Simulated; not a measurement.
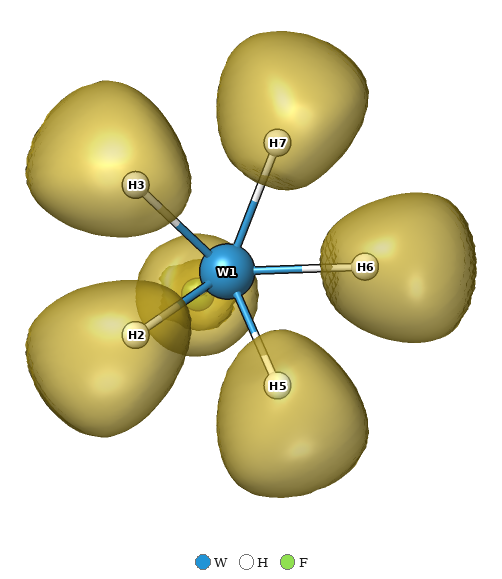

FH5W. Isosurface of the electron localisation function at 0.8 (yellow), seen at a tilt. Core shells and regions of very low density are left out.

Core potentials replace the inner electrons of W.

Level of theory: RHF/def2-SVP.

The calculation's input:

```
crystal:
  periodic: [false, false, false]
  atoms:
    - { symbol: W, position_ang: [0.082285, 0.237987, 0.082285] }
    - { symbol: H, position_ang: [0.411559, -0.072567, 1.725581] }
    - { symbol: H, position_ang: [1.725581, -0.072567, 0.411559] }
    - { symbol: F, position_ang: [-0.290765, 1.990886, -0.290765] }
    - { symbol: H, position_ang: [-1.129911, -0.553846, 0.92068] }
    - { symbol: H, position_ang: [-0.819729, -0.846047, -0.819729] }
    - { symbol: H, position_ang: [0.92068, -0.553846, -1.129911] }
basis:
  gaussian: { orbitals: def2-SVP }
hamiltonian:
  xc: hf
relax:
  f_tol: 0.03
  max_steps: 50
output:
  orbitals: {}
```

Launched as:

```sh
dft run input.yaml --threads 1 --pin off --max-ram 2048MiB --backend cpu --events-out ev --progress --plain --runs-dir out
```

The fields are those of the run's last geometry, not of the input's.

Q: What do the ELF domains correspond to?

A: The ELF exceeds this value in five regions around hydrogen nuclei and one region wrapped around F (its valence shell).

Values along some short contacts:
W–F (1.83 Å): the ELF peaks at about 0.85 in the valence shell of F, 0.6 Å from its nucleus, and drops to about 0.20 between the two atoms. W–H (1.67 Å): the ELF climbs to about 1 towards the hydrogen.

Run time: the run behind this (7 atoms in its input) took 3.7 s (wall time) on one thread of Intel Xeon 6975P-C (Granite Rapids), with a peak memory of 0.13 GiB. The host was shared with other jobs. The program was a development build.
